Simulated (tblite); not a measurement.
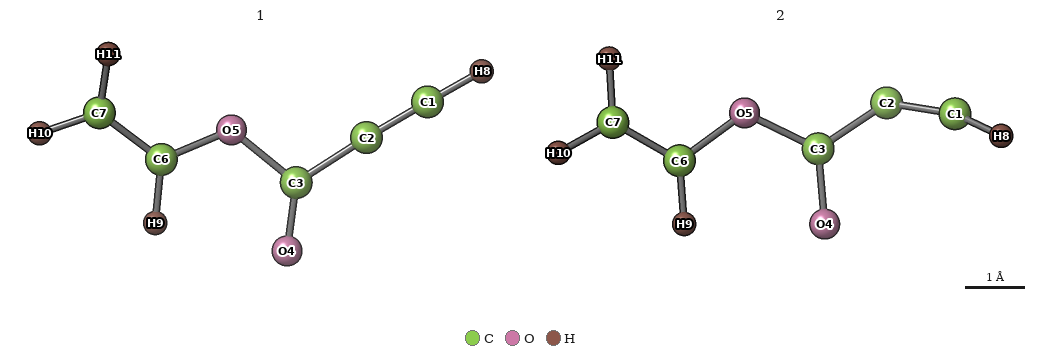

Two geometries of C5H4O2 (charge +1, multiplicity 2), drawn at one scale. One is the start of a relaxation, the other its converged end. The picture is a ball-and-stick view, seen face on.

Level of theory: GFN2-xTB geometry optimisation, gas phase (tblite). 

Question: Which geometry has the lower energy?

Answer: Structure 1 is the relaxed one. The energy falls by 2.027 eV in 94 geometry steps. H8 moves most after the best rigid fit: 1.20 Å. Largest moves by element: H 1.20 Å, C 0.84 Å, O 0.55 Å. Near-neighbour distances that change, for instance: C1–C2 1.316 → 1.206 Å, C3–O4 1.287 → 1.182 Å, O5–C6 1.409 → 1.307 Å, C6–C7 1.325 → 1.366 Å. Among the angles between lasting bonds that change: C1–C2–C3 122.2° → 177.6°, C2–C1–H8 163.3° → 177.7°, C2–C3–O5 121.5° → 107.7°. The run took 0.69 s on 1 thread of Arm Neoverse N1, with other jobs on the host.
